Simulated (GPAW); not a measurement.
Consider rock-salt (TiN)1-x(TiC)x, x = 0.25.

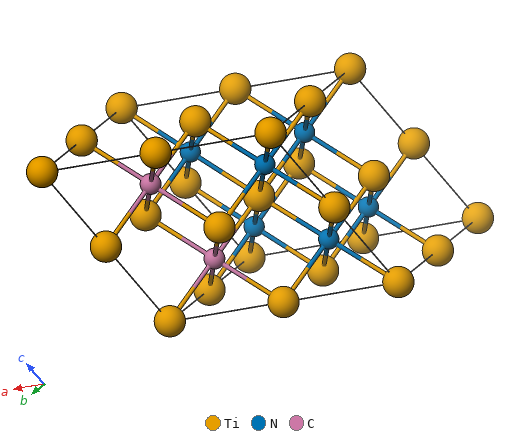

The structure (titanium orange, nitrogen blue, carbon pink). Bonds to atoms that aren't drawn are left out. Some periodic images of atoms are drawn too.

```cif
data_structure
_symmetry_space_group_name_H-M 'P 1'
_symmetry_Int_Tables_number 1
_cell_length_a 6.0274
_cell_length_b 6.0274
_cell_length_c 6.0274
_cell_angle_alpha 60.000
_cell_angle_beta 60.000
_cell_angle_gamma 60.000
_cell_volume 154.84
loop_
_atom_site_label
_atom_site_type_symbol
_atom_site_fract_x
_atom_site_fract_y
_atom_site_fract_z
_atom_site_occupancy
Ti1 Ti 0.99768 0.99845 0.00173 1
N2 N 0.74994 0.25051 0.25023 1
Ti3 Ti 0.99822 0.99832 0.50169 1
N4 N 0.75002 0.25050 0.75010 1
Ti5 Ti 0.99829 0.50199 0.00006 1
C6 C 0.75011 0.75044 0.25003 1
Ti7 Ti 0.99836 0.50229 0.49993 1
C8 C 0.75008 0.75056 0.75013 1
Ti9 Ti 0.50131 0.99871 0.00012 1
N10 N 0.24998 0.25042 0.25016 1
Ti11 Ti 0.50176 0.99897 0.50023 1
N12 N 0.24990 0.25025 0.75021 1
Ti13 Ti 0.50155 0.50254 0.99854 1
N14 N 0.24993 0.75051 0.25005 1
Ti15 Ti 0.50219 0.50250 0.49858 1
N16 N 0.25001 0.75012 0.75004 1
```

Absorber: atom 5, with 2 C at 2.12 Å, 3 N at 2.13 Å and 1 N at 2.14 Å (octahedral). Method: GPAW, LDA, excited-electron core hole (neutral cell), 16-atom cell with 6.0 Å between holes, 6×6×6 k points, dipole transitions, Gaussian full width 0.94 eV up to 4 eV, rising linearly to 3.5 eV at 25 eV.

Q: Where do the maxima of the Ti K edge fall?

Main maxima up to 29 eV above the zero (height): 4.6 eV (0.56) and 17.0 eV (2.51). A K edge sees empty p states. The first eV above the zero hold little dipole weight, as the lowest empty bands are of d character; the main edge, of 4p character, rises through 0.6 near 8 eV above the zero. The total-energy difference is 4970.34 eV. One term is added: -22.68 eV, since the hole is spin-paired here and a spin-polarised one costs that much less in the free atom (computed apart). The photon energy is then 4947.66 eV. The tabulated edge of the element is 4966 eV. The functional leaves an error in such absolute values: in the free atom LDA prices this hole 13.2 eV below PBE (computed apart), and PBE is itself good to a few eV.

The Ti K spectrum (energy from the lowest empty level; intensity scaled to a mean of 1 over the first 20 eV):

| E (eV) | isotropic | ε ∥ x | ε ∥ z |
| --- | --- | --- | --- |
| -2.0 | 0.00 | 0.00 | 0.00 |
| -0.5 | 0.01 | 0.01 | 0.00 |
| 1.0 | 0.06 | 0.07 | 0.05 |
| 2.5 | 0.22 | 0.25 | 0.16 |
| 4.0 | 0.41 | 0.45 | 0.33 |
| 5.5 | 0.35 | 0.39 | 0.25 |
| 7.0 | 0.19 | 0.17 | 0.23 |
| 8.5 | 0.66 | 0.59 | 0.79 |
| 10.0 | 0.76 | 0.73 | 0.81 |
| 11.5 | 0.94 | 0.92 | 0.97 |
| 13.0 | 1.61 | 1.54 | 1.76 |
| 14.5 | 1.77 | 1.75 | 1.80 |
| 16.0 | 2.21 | 2.12 | 2.40 |
| 17.5 | 2.43 | 2.37 | 2.56 |
| 19.0 | 1.55 | 1.60 | 1.46 |
| 20.5 | 1.06 | 1.10 | 1.00 |
| 22.0 | 0.89 | 0.88 | 0.89 |
| 23.5 | 0.75 | 0.74 | 0.77 |
| 25.0 | 0.75 | 0.73 | 0.77 |
| 26.5 | 0.96 | 0.95 | 0.96 |
| 28.0 | 1.28 | 1.30 | 1.26 |
| 29.5 | 1.39 | 1.42 | 1.35 |

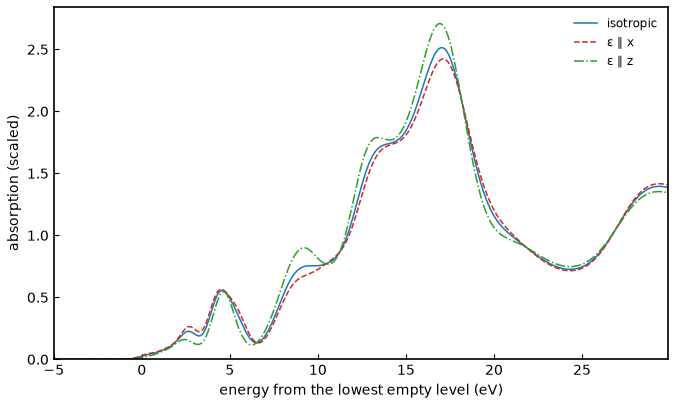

The Ti K edge.

Quadrupole 1s→3d transitions, which feed the pre-edge, are not in the dipole spectrum. The holes are only 6.0 Å apart, so the shape is probably not converged with cell size; no larger cell was run here.

Run times and hardware (GPAW, LDA, Ti4CN3, 16 atoms, k-mesh 5×5×5, cutoff 500 eV), all on 4 MPI ranks of Arm Neoverse V1, shared host:

| run | spectrum's k-mesh | empty bands | core hole | wall time |
| --- | --- | --- | --- | --- |
| SCF | – | – | – | 4.5 min |
| core-level spectrum | 6×6×6 | 121 | XCH | 14 min |

[Banner, clock and machine lines of the logs are left out without a mark of their own.]

[Logs are printed without paths, hosts, clocks, repeated set-up lines and the standing remarks that a program may print on its own settings, such as how far it seeks lower states.]

[Hosts, paths, dates, database ids (printed as entryN), source tags and the programs' standing remarks are cut or masked in the printed files.]

[Lists of maxima count a maximum above −3 eV only where it reaches 4 % of the highest in the window and stands out from its surroundings by 2 % of it (1.5 % where it reaches 55 %); shoulders and weaker maxima are passed over, and of the rest the first, up to two pre-edge ones and the few strongest are named.]
